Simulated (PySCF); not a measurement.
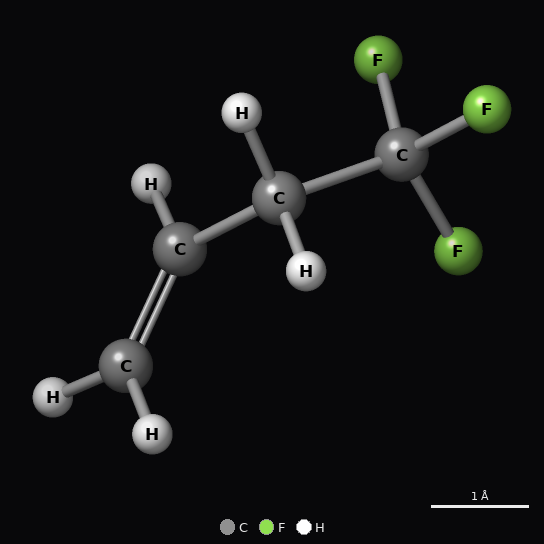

Multiple sticks mark multiple bonds (one Kekulé form).

The geometry was computed by an optimisation with PBE0-D3(BJ)/def2-SVP. No frequency run is at hand to confirm it as a minimum.

Description:

The molecule is C4H5F3. Its SMILES string is `C=CCC(F)(F)F`. It has no ring. Among its groups: alkene, C–F bond. This geometry has C1 symmetry. Coordination: 2 C trigonal planar; 2 C tetrahedral.

The parts below concern this one geometry. Atoms keep their numbers from picture to picture.

### NMR shielding

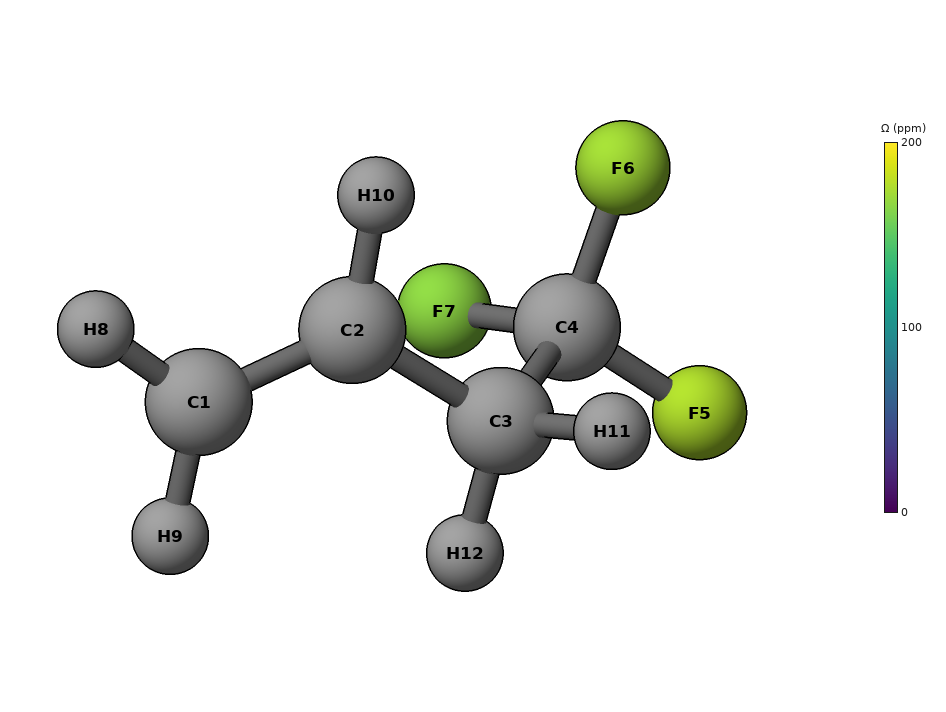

The F atoms are coloured by the span of their shielding tensor. No frequency run is at hand to confirm it as a minimum. Level of theory: GIAO PBE0/pcSseg-2 NMR shielding, non-relativistic, gas phase (PySCF 2.14.0). Principal shieldings σ11 ≤ σ22 ≤ σ33, span Ω = σ33 − σ11, skew κ = 3(σiso − σ22)/Ω.

Give the shielding tensors of the F atoms.

```
atom    σ11    σ22    σ33   σiso      Ω      κ
  F5  164.8  247.9  340.6  251.1  175.8   0.06
  F6  168.6  263.7  341.1  257.8  172.5  −0.10
  F7  168.3  267.7  334.4  256.8  166.1  −0.20
```

Shieldings and span in ppm.

### Levels of theory compared

No frequency run is at hand to confirm it as a minimum. Program: PySCF 2.14.0.

At this fixed geometry, give HOMO–LUMO gap (eV), dipole (D) at these levels: PBE0/6-311+G(2d,p); PBE0/6-31G*; PBE0/IGLO-III; PBE0/aug-cc-pVDZ; PBE0/cc-pVDZ; PBE0/cc-pVTZ; PBE0/def2-SVP; PBE0/def2-TZVP; PBE0/pcSseg-0; PBE0/pcSseg-2.

```csv
level,HOMO–LUMO gap (eV),dipole (D)
"PBE0/6-311+G(2d,p)",7.68,2.24
PBE0/6-31G*,8.00,1.93
PBE0/IGLO-III,7.70,2.18
PBE0/aug-cc-pVDZ,7.66,2.18
PBE0/cc-pVDZ,7.92,1.99
PBE0/cc-pVTZ,7.82,2.08
PBE0/def2-SVP,7.92,2.07
PBE0/def2-TZVP,7.77,2.15
PBE0/pcSseg-0,8.10,2.36
PBE0/pcSseg-2,7.73,2.21
```

### Charges

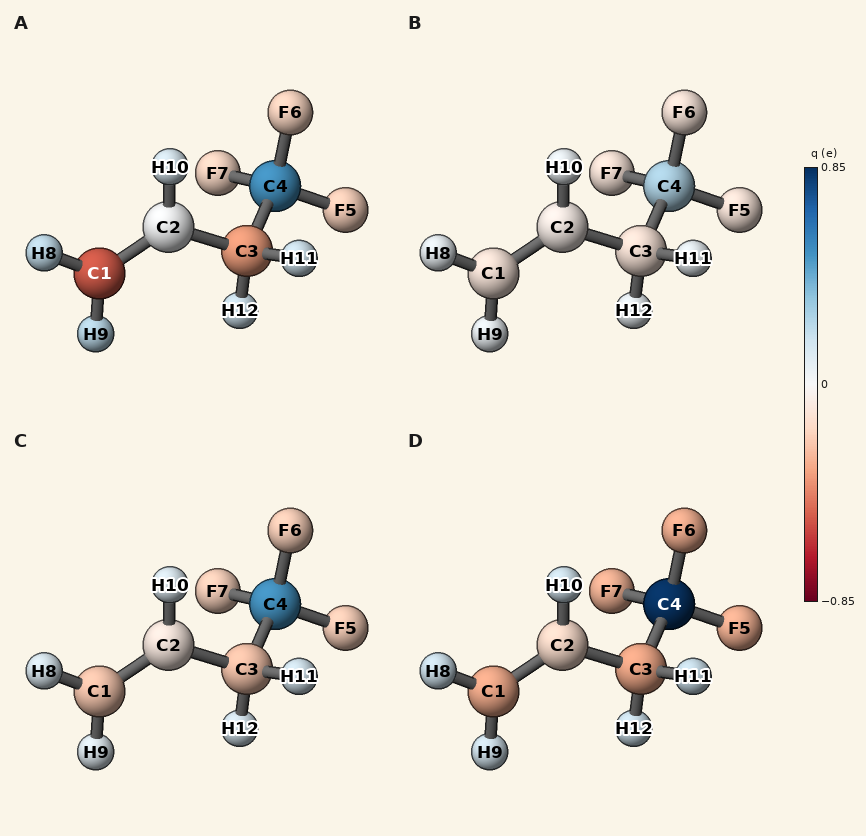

Atomic charges of one calculation by 4 schemes, on one colour scale. No frequency run is at hand to confirm it as a minimum. Computed with PBE0/IGLO-III (PySCF 2.14.0).

The schemes are ESP-fitted, Hirshfeld, IAO, Mulliken. Which panel shows which?

A ESP-fitted, B Hirshfeld, C Mulliken, D IAO.

List the charges (e), one line for each set of equivalent atoms.

```csv
atom,ESP-fitted,Hirshfeld,Mulliken,IAO
C1,−0.51,−0.10,−0.22,−0.31
C2,0.01,−0.05,−0.08,−0.14
C3,−0.35,−0.10,−0.23,−0.32
C4,0.50,0.25,0.50,0.83
F5,−0.19,−0.10,−0.19,−0.29
F6,−0.18,−0.09,−0.20,−0.29
F7,−0.16,−0.09,−0.19,−0.29
H8,0.20,0.05,0.11,0.16
H9,0.22,0.05,0.09,0.15
H10,0.13,0.05,0.11,0.16
H11,0.16,0.06,0.15,0.17
H12,0.17,0.06,0.14,0.17
```

Mulliken values depend strongly on the basis set and can even reverse the polarity of a bond.

Run times: 11 timed runs behind this (inputs of 12 atoms) needed 8.1 to 75 s of wall time each (median 37 s), on one thread of Arm Neoverse N1. Of these: PBE0/pcSseg-0 NMR shielding, 8.1 s; PBE0/def2-SVP NMR shielding, 15 s; PBE0/aug-cc-pVDZ NMR shielding, 35 s; PBE0/def2-TZVP NMR shielding, 45 s; PBE0/IGLO-III NMR shielding, 57 s; PBE0/pcSseg-2 NMR shielding, 75 s. Each time covers all that its run computed. The hosts were shared, so the times are rough.
